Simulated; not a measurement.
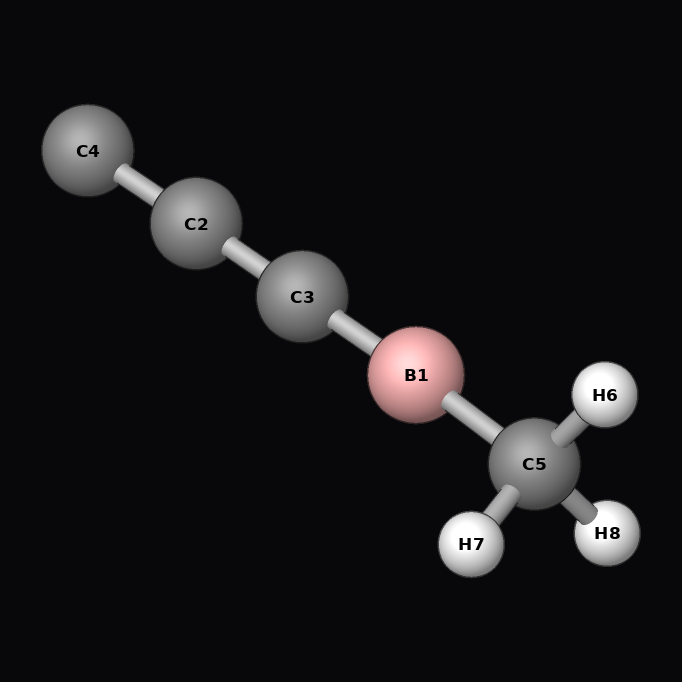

The questions are on Mulliken charges. The geometry was computed by an optimisation with PBE-D4/def2-SVP. No frequency run is at hand to confirm it as a minimum. Method: RKS PBE-D4/def2-SVP.

Question: Which atom carries the highest charge (most positive or least negative)?

Answer: C2 (0.32 e).

Question: And the lowest?

Answer: C4 (−0.36 e).

Give the Mulliken charges atom by atom.

| atom | value (e) |
| --- | --- |
| B1 | −0.21 |
| C2 | 0.32 |
| C3 | 0.03 |
| C4 | −0.36 |
| C5 | −0.07 |
| H6 | 0.10 |
| H7 | 0.10 |
| H8 | 0.10 |

Mulliken values depend strongly on the basis set and can even reverse the polarity of a bond.

The run behind this (8 atoms in its input) needed 37 s of wall time on 2 threads of Arm Neoverse V1. The host was shared, and the program was a development build.
